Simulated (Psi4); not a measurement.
# Single-point calculation, with input and output: COS

System: COS, SMILES O=C=S.
Method: MP2/aug-cc-pVDZ-DK, RHF, DKH2 (Psi4 1.11).

The geometry comes from this level: GFN2-xTB.

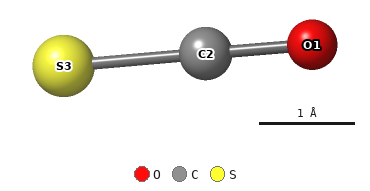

Figure 1. The structure (ball-and-stick view, seen at a tilt; atoms are numbered from 1 in the order of the input).

### Input file (job.in)
```
memory 1600 MB

molecule m {
  0 1
  O      0.917690     0.682680     0.579560
  C      0.092740     0.066300     0.058350
  S     -1.010430    -0.748980    -0.637910
  symmetry c1
  no_reorient
  no_com
}

set {
  basis aug-cc-pVDZ-DK
  reference rhf
  scf_type pk
  freeze_core true
  mp2_type df
  relativistic dkh
  dkh_order 2
}

energy('mp2')
```

Machine: 1 thread of Intel Xeon @ 2.50GHz (Skylake/Cascade Lake), 64 GiB of memory available, shared host.

Run as:
```bash
psi4 job.in job.out -n 1
```

### Output
```
Psi4 1.11 release

Relativistic analytic gradients are not implemented yet, re-routing to finite differences.

   => Loading Basis Set <=

    Name: AUG-CC-PVDZ-DK
    Role: ORBITAL
    Keyword: BASIS

         ---------------------------------------------------------
                                   SCF
                              RHF Reference
                        1 Threads,   1525 MiB Core
         ---------------------------------------------------------

  ==> Geometry <==

    Molecular point group: c1
    Full point group: C1

    Geometry (in Angstrom), charge = 0, multiplicity = 1:

       Center              X                  Y                   Z               Mass
    ------------   -----------------  -----------------  -----------------  -----------------
         O            0.917690000000     0.682680000000     0.579560000000    15.994914619570
         C            0.092740000000     0.066300000000     0.058350000000    12.000000000000
         S           -1.010430000000    -0.748980000000    -0.637910000000    31.972071174400

  Running in c1 symmetry.

  Rotational constants: A = 171990.59232  B =      0.18714  C =      0.18714 [cm^-1]
  Rotational constants: A = 5156148242.42902  B =   5610.20065  C =   5610.19454 [MHz]
  Nuclear repulsion =   80.187879623294720

  Charge       = 0
  Multiplicity = 1
  Electrons    = 30
  Nalpha       = 15
  Nbeta        = 15

  ==> Algorithm <==

  SCF Algorithm Type is PK.
  DIIS enabled.
  MOM disabled.
  Fractional occupation disabled.
  Guess Type is SAD.
  Energy threshold   = 1.00e-08
  Density threshold  = 1.00e-08
  Integral threshold = 1.00e-12

  ==> Primary Basis <==

  Basis Set: AUG-CC-PVDZ-DK
    Blend: AUG-CC-PVDZ-DK
    Number of shells: 29
    Number of basis functions: 73
    Number of Cartesian functions: 79
    Spherical Harmonics?: true
    Max angular momentum: 2

   => Loading Basis Set <=

    Name: (AUG-CC-PVDZ-DK AUX)
    Role: DECON
    Keyword: BASIS_RELATIVISTIC

  ==> Integral Setup <==

  Using in-core PK algorithm.
   Calculation information:
      Number of atoms:                   3
      Number of AO shells:              29
      Number of primitives:            103
      Number of atomic orbitals:        79
      Number of basis functions:        73

      Integral cutoff                 1.00e-12
      Number of threads:                 1

  Performing in-core PK
  Using 7298102 doubles for integral storage.
  We computed 94797 shell quartets total.
  Whereas there are 94830 unique shell quartets.

  ==> DiskJK: Disk-Based J/K Matrices <==

    J tasked:                  Yes
    K tasked:                  Yes
    wK tasked:                  No
    Memory [MiB]:             1144
    Schwarz Cutoff:          1E-12

    Computing 2-order Douglas-Kroll-Hess integrals.
    Adding Douglas-Kroll-Hess corrections to the potential integrals.
  Minimum eigenvalue in the overlap matrix is 4.0354079322E-04.
  Reciprocal condition number of the overlap matrix is 7.3561914890E-05.
    Using symmetric orthogonalization.

  ==> Pre-Iterations <==

  SCF Guess: Superposition of Atomic Densities via on-the-fly atomic UHF (no occupation information).

   -------------------------
    Irrep   Nso     Nmo
   -------------------------
     A         73      73
   -------------------------
    Total      73      73
   -------------------------

  ==> Iterations <==

                        Total Energy        Delta E     RMS |[F,P]|

   @RHF iter SAD:  -510.82679623992902   -5.10827e+02   0.00000e+00
   @RHF iter   1:  -511.38499591922579   -5.58200e-01   5.14375e-03 DIIS/ADIIS
   @RHF iter   2:  -511.40653763994112   -2.15417e-02   4.42044e-03 DIIS/ADIIS
   @RHF iter   3:  -511.44478672159715   -3.82491e-02   4.15577e-04 DIIS/ADIIS
   @RHF iter   4:  -511.44578157798583   -9.94856e-04   1.63362e-04 DIIS/ADIIS
   @RHF iter   5:  -511.44591521910075   -1.33641e-04   5.42461e-05 DIIS
   @RHF iter   6:  -511.44593911834897   -2.38992e-05   2.25045e-05 DIIS
   @RHF iter   7:  -511.44594244999126   -3.33164e-06   4.17160e-06 DIIS
   @RHF iter   8:  -511.44594253126320   -8.12719e-08   8.95321e-07 DIIS
   @RHF iter   9:  -511.44594253489697   -3.63377e-09   1.96735e-07 DIIS
   @RHF iter  10:  -511.44594253508973   -1.92756e-10   3.15586e-08 DIIS
   @RHF iter  11:  -511.44594253509456   -4.83169e-12   3.61996e-09 DIIS
  Energy and wave function converged.

  ==> Post-Iterations <==

    Orbital Energies [Eh]
    ---------------------

    Doubly Occupied:

       1A    -92.284332     2A    -20.681323     3A    -11.448441
       4A     -9.050031     5A     -6.682894     6A     -6.678525
       7A     -6.678525     8A     -1.514136     9A     -1.107747
      10A     -0.779825    11A     -0.660822    12A     -0.660822
      13A     -0.638478    14A     -0.423235    15A     -0.423234

    Virtual:

      16A      0.058374    17A      0.075101    18A      0.096438
      19A      0.096439    20A      0.108712    21A      0.108712
      22A      0.124384    23A      0.157686    24A      0.157688
      25A      0.233484    26A      0.245277    27A      0.283671
      28A      0.283671    29A      0.301176    30A      0.330468
      31A      0.330468    32A      0.333483    33A      0.509427
      34A      0.510207    35A      0.510207    36A      0.525814
      37A      0.525823    38A      0.646338    39A      0.646346
      40A      0.648016    41A      0.778775    42A      0.825340
      43A      0.825349    44A      0.891950    45A      0.972069
      46A      0.972075    47A      1.007682    48A      1.093048
      49A      1.093048    50A      1.105842    51A      1.105843
      52A      1.130465    53A      1.130465    54A      1.261815
      55A      1.283074    56A      1.283102    57A      1.452025
      58A      1.572970    59A      1.610542    60A      1.610542
      61A      1.809754    62A      1.845743    63A      1.845755
      64A      2.121719    65A      2.121731    66A      2.368095
      67A      2.665542    68A      3.391759    69A      3.585117
      70A      3.585117    71A      3.710745    72A      3.710775
      73A      4.110312

    Final Occupation by Irrep:
              A
    DOCC [    15 ]
    NA   [    15 ]
    NB   [    15 ]

  @RHF Final Energy:  -511.44594253509456

   => Energetics <=

    Nuclear Repulsion Energy =             80.1878796232947195
    One-Electron Energy =                -863.8429057031446519
    Two-Electron Energy =                 272.2090835447553445
    Total Energy =                       -511.4459425350945594

Computation Completed

Properties will be evaluated at   0.000000,   0.000000,   0.000000 [a0]

Properties computed using the SCF density matrix

 Multipole Moments:

 ------------------------------------------------------------------------------------
     Multipole            Electronic (a.u.)      Nuclear  (a.u.)        Total (a.u.)
 ------------------------------------------------------------------------------------

 L = 1.  Multiply by 2.5417464519 to convert [e a0] to [Debye]
 Dipole X            :         15.3876607          -15.6259942           -0.2383334
 Dipole Y            :         11.3946387          -11.5735143           -0.1788755
 Dipole Z            :          9.7136865           -9.8643326           -0.1506461
 Magnitude           :                                                    0.3339065

 ------------------------------------------------------------------------------------

	total time  =          4 seconds =       0.07 minutes

  //>>>>>>>>>>>>>>>>>>>>>>>>>>>>>>>>>>>//
  //               DFMP2               //
  //<<<<<<<<<<<<<<<<<<<<<<<<<<<<<<<<<<<//

   => Loading Basis Set <=

    Name: (AUG-CC-PVDZ-DK AUX)
    Role: RIFIT
    Keyword: DF_BASIS_MP2

	 --------------------------------------------------------
	                          DF-MP2
	      2nd-Order Density-Fitted Moller-Plesset Theory
	              RMP2 Wavefunction,   1 Threads

	 --------------------------------------------------------

   => Auxiliary Basis Set <=

  Basis Set: (AUG-CC-PVDZ-DK AUX)
    Blend: DEF2-QZVPP-RI
    Number of shells: 107
    Number of basis functions: 449
    Number of Cartesian functions: 604
    Spherical Harmonics?: true
    Max angular momentum: 5

	 --------------------------------------------------------
	                 NBF =    73, NAUX =   449
	 --------------------------------------------------------
	   CLASS    FOCC     OCC    AOCC    AVIR     VIR    FVIR
	   PAIRS       7      15       8      58      58       0
	 --------------------------------------------------------

	-----------------------------------------------------------
	 ==================> DF-MP2 Energies <====================
	-----------------------------------------------------------
	 Reference Energy          =    -511.4459425350945594 [Eh]
	 Singles Energy            =      -0.0000000000000000 [Eh]
	 Same-Spin Energy          =      -0.1272463252198146 [Eh]
	 Opposite-Spin Energy      =      -0.3284078709421565 [Eh]
	 Correlation Energy        =      -0.4556541961619711 [Eh]
	 Total Energy              =    -511.9015967312565181 [Eh]
	-----------------------------------------------------------
	 ================> DF-SCS-MP2 Energies <==================
	-----------------------------------------------------------
	 SCS Same-Spin Scale       =       0.3333333333333333 [-]
	 SCS Opposite-Spin Scale   =       1.2000000000000000 [-]
	 SCS Same-Spin Energy      =      -0.0424154417399382 [Eh]
	 SCS Opposite-Spin Energy  =      -0.3940894451305878 [Eh]
	 SCS Correlation Energy    =      -0.4365048868705260 [Eh]
	 SCS Total Energy          =    -511.8824474219650824 [Eh]
	-----------------------------------------------------------

	total time  =          0 seconds =       0.00 minutes

    Psi4 run time: 0:00:04.10
```

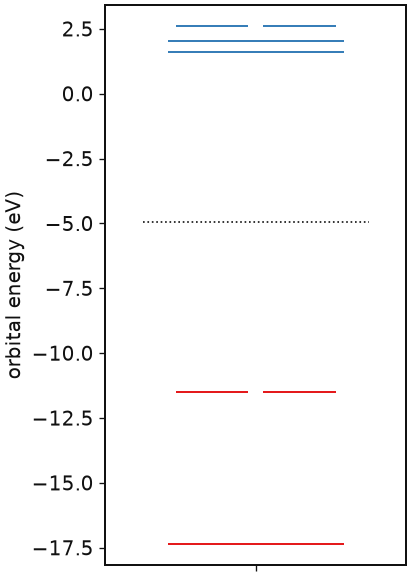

Figure 2. Orbital energies near the frontier (SCF reference); the dotted line parts filled from empty levels, and levels within 0.02 eV of each other stand side by side. Highest filled −11.52 eV, lowest empty 1.59 eV, 13.11 eV apart.

### Summary

- outcome: converged
- total energy: −511.901597 hartree
- SCF energy: −511.445943 hartree
- MP2 energy: −511.901597 hartree
- correlation energy: −0.455654 hartree
- basis functions: 73
- HOMO of the SCF reference: −11.52 eV
- LUMO of the SCF reference: 1.59 eV
- wall time: 5.7 s
- peak memory: 0.35 GiB
